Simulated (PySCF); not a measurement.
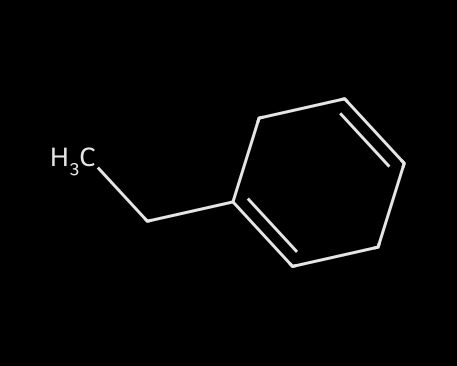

A structural formula.

Question: Write the SMILES.

Answer: CCC1=CCC=CC1

Question: What is the molecular formula?

Answer: C8H12.

Question: An optimisation with PBE0-D3(BJ)/def2-SVP gave a structure of which point group?

Answer: C1. Other conformers may differ.

More results for the same structure follow; atom numbers are the same in all pictures, views and colours differ. The computed structure is the end point of a PBE0-D3(BJ)/def2-SVP optimisation. No frequency run is at hand to confirm it as a minimum.

### Ring current

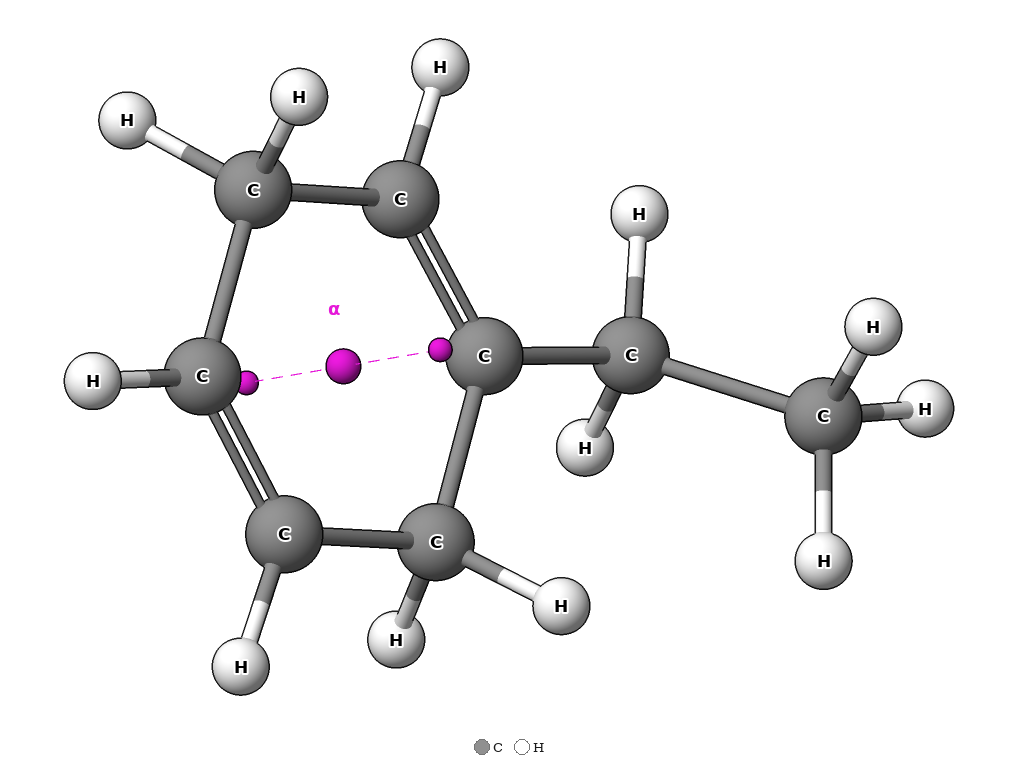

The small points mark where nucleus-independent chemical shifts (NICS) were computed: at the centre of each lettered ring and 1 Å above and below it. No frequency run is at hand to confirm it as a minimum. Level of theory: GIAO CAM-B3LYP/pcSseg-1 NMR shielding, non-relativistic, gas phase (PySCF 2.14.0).

Give NICS(0), NICS(1) and the out-of-plane component NICS(1)zz for each ring (means of the two sides).

```csv
ring,members,NICS(0),NICS(1),NICS(1)zz
α,C6,2.1,−0.8,2.8
```

Values in ppm.

Question: What do the values say about the ring currents?

Answer: Ring α: weak, as in a non-aromatic ring. NICS is one index among several.

### Excitation

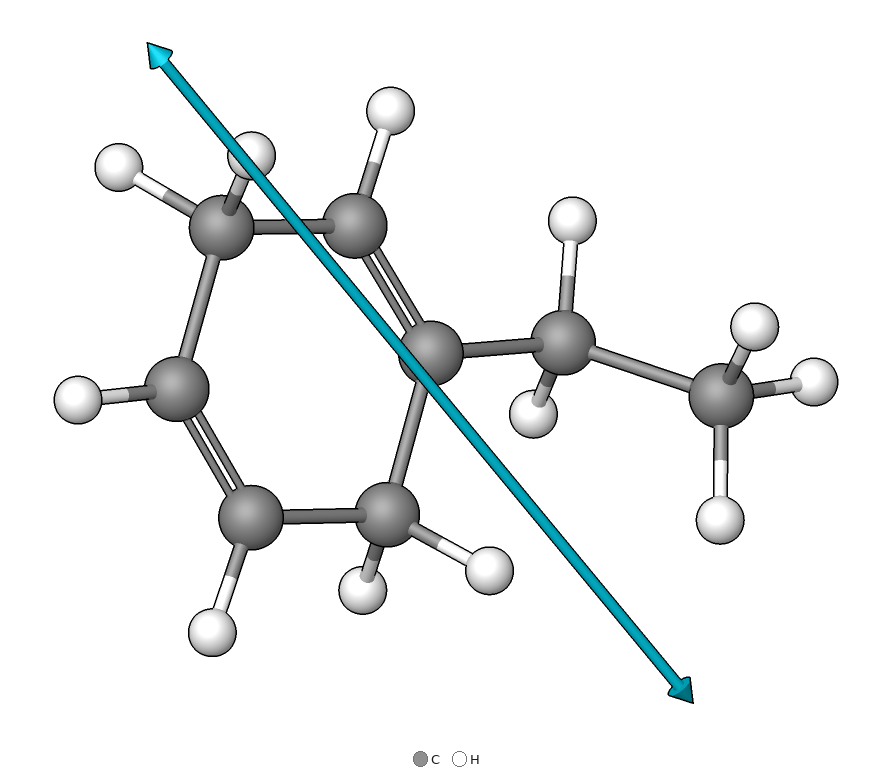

The double arrow shows the direction of the transition dipole to excited singlet state 6 (its length means nothing). No frequency run is at hand to confirm it as a minimum. Level of theory: TDDFT ωB97X-D/def2-SVPD, vertical, gas phase, core orbitals frozen in the response (PySCF 2.14.0).

Question: Give its energy, strength and character.

Answer: 7.54 eV (164 nm), oscillator strength 0.20, of mixed character, with the largest part HOMO−1 → LUMO+2 (weight 0.44); transition dipole 2.67 D.

### NMR shielding

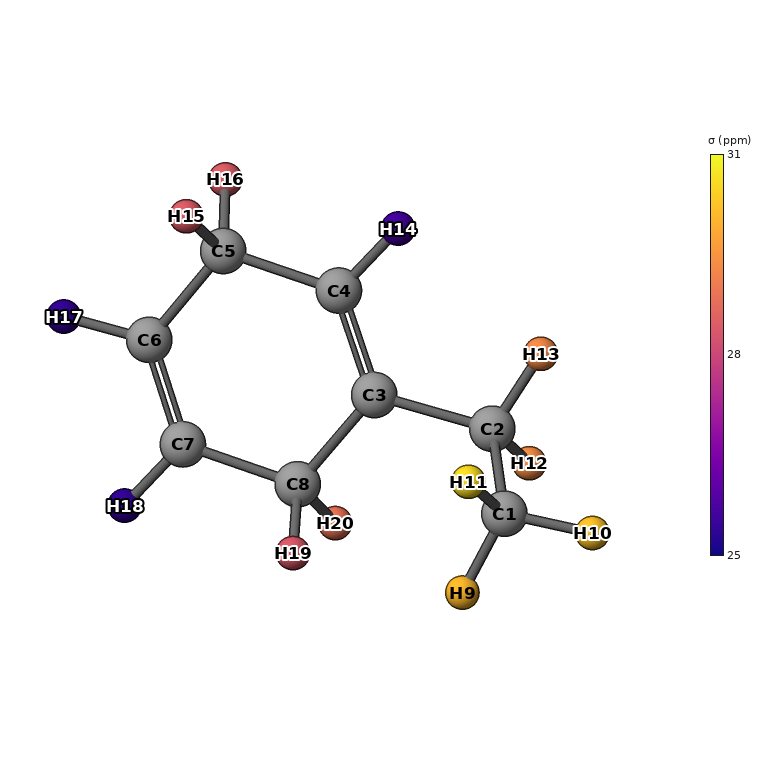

Atoms are coloured by their isotropic NMR shieldings (H only, the others grey). No frequency run is at hand to confirm it as a minimum. Properties computed with GIAO PBE0/pcSseg-1 NMR shielding, non-relativistic, gas phase (PySCF 2.14.0).

Question: Which H atom is the most shielded (lowest chemical shift)?

Answer: H11 (30.59 ppm).

Question: Which H atom is the least shielded (highest chemical shift)?

Answer: H18 (25.41 ppm).

Question: How wide is the range of H shifts?

Answer: 5.18 ppm.

Give the isotropic NMR shieldings of the H atoms atom by atom.

```json
{"atom": "H9", "σ (ppm)": "30.08"}
{"atom": "H10", "σ (ppm)": "30.21"}
{"atom": "H11", "σ (ppm)": "30.59"}
{"atom": "H12", "σ (ppm)": "29.37"}
{"atom": "H13", "σ (ppm)": "29.31"}
{"atom": "H14", "σ (ppm)": "25.66"}
{"atom": "H15", "σ (ppm)": "28.46"}
{"atom": "H16", "σ (ppm)": "28.48"}
{"atom": "H17", "σ (ppm)": "25.44"}
{"atom": "H18", "σ (ppm)": "25.41"}
{"atom": "H19", "σ (ppm)": "28.40"}
{"atom": "H20", "σ (ppm)": "28.90"}
```

### Core levels

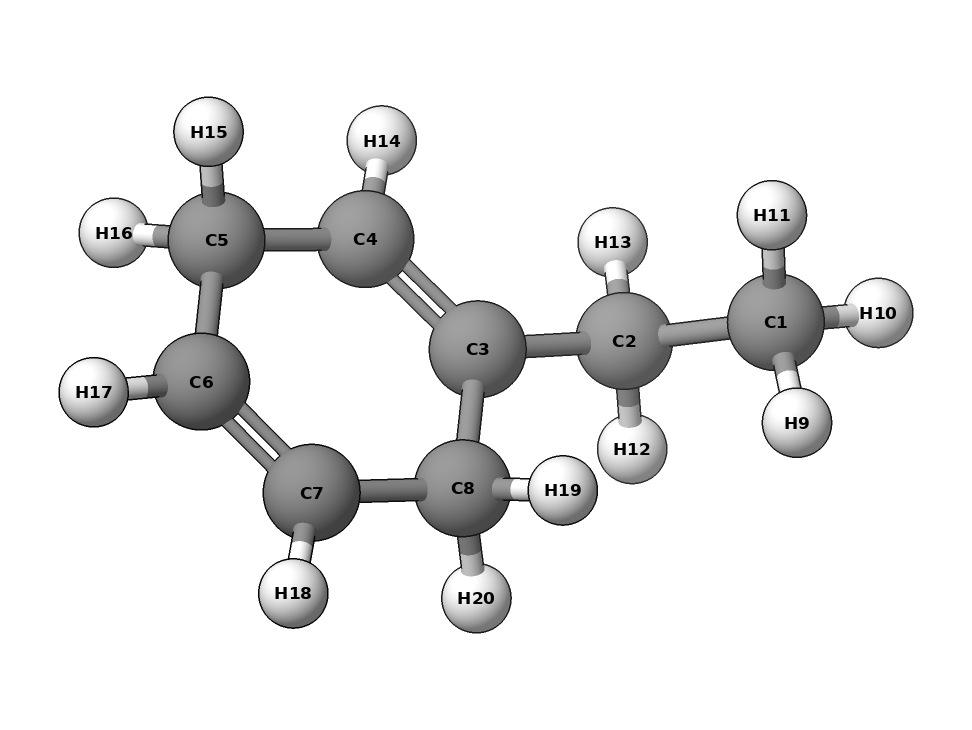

No frequency run is at hand to confirm it as a minimum. Method: delta-SCF UKS SCAN, pcX-2 on the ionised atom, pcseg-1 elsewhere, spin-free X2C (PySCF 2.14.0).

Give the core-electron binding energies (to vacuum) of C1 1s, C2 1s, C3 1s, C4 1s, C5 1s, C6 1s, C7 1s, C8 1s.

```
atom  level  binding energy (eV)
  C1     1s                290.4
  C2     1s                290.5
  C3     1s                290.0
  C4     1s                289.7
  C5     1s                290.6
  C6     1s                290.0
  C7     1s                290.0
  C8     1s                290.6
```

Cost: 5 timed runs behind this (inputs of 20 atoms) took 47 s to 5.7 min of wall time each (median 3.1 min), on one thread (processor not recorded). Among them: PBE0/pcSseg-1 NMR shielding, 47 s; CAM-B3LYP/pcSseg-1 NMR shielding, 60 s; PBE0-D3(BJ)/def2-SVP geometry optimisation, 3.1 min; TDDFT wB97X-D/def2-SVPD, 5.7 min. Each time covers all that its run computed.
